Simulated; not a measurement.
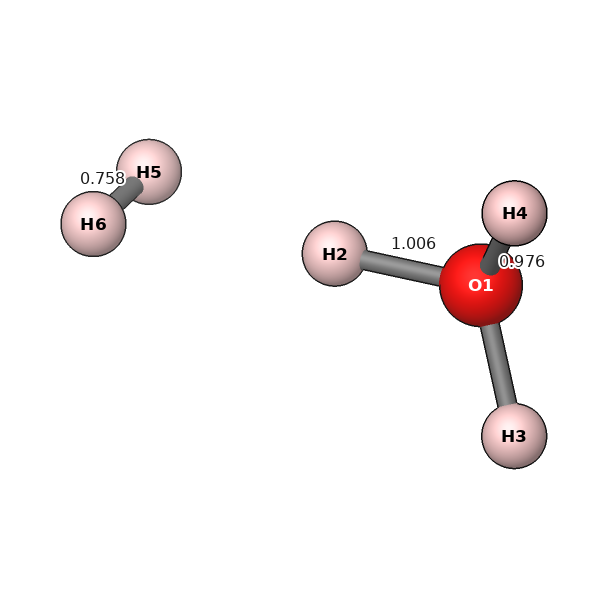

Bond lengths are marked in Å; every bond is drawn as one stick. Charge +1, singlet. The computed structure is the end point of a PBE0-D4/def2-TZVP optimisation.

**Which of the marked bonds are single, double, triple or aromatic?**

O1–H2 single; O1–H4 single; H5–H6 single. This is one Lewis structure.

**Give the structure as SMILES.**

[H][H].[OH3+]

The PBE0-D4/def2-TZVP relaxation behind this (6 atoms in its input) needed 2.3 s of wall time on 2 threads of Arm Neoverse V1. The host was shared with other jobs. The program was a development build.
